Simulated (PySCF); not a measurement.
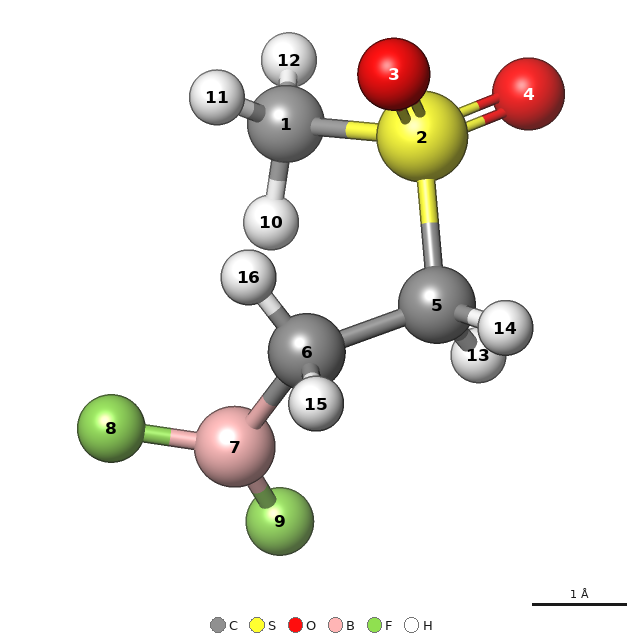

Orthographic view with a scale bar. Geometry: a frame of a GFN2-xTB molecular-dynamics simulation, not a minimum.

Give an XYZ file in the frame of the picture: x to the right, y up, z towards the viewer, origin at the mean of the atomic positions.

```xyz
16
C3H7BF2O2S
C   -0.50   1.50  -0.96
S    0.96   1.37   0.13
O    0.65   2.03   1.41
O    2.09   1.82  -0.56
C    1.11  -0.44   0.45
C   -0.28  -0.94   0.82
B   -1.05  -1.95  -0.21
F   -2.37  -1.76  -0.14
F   -0.57  -2.75  -1.14
H   -0.66   0.45  -1.26
H   -1.24   1.78  -0.28
H   -0.47   2.18  -1.80
H    1.56  -0.97  -0.52
H    1.85  -0.68   1.29
H   -0.18  -1.49   1.76
H   -0.90  -0.14   0.99
```

Timing: the PBE0/pcSseg-1 NMR shielding run behind this (16 atoms in its input) took 25 s of wall time on one thread of Arm Neoverse V2, with a peak memory of 0.89 GiB. The host was shared with other jobs, which can slow a run.
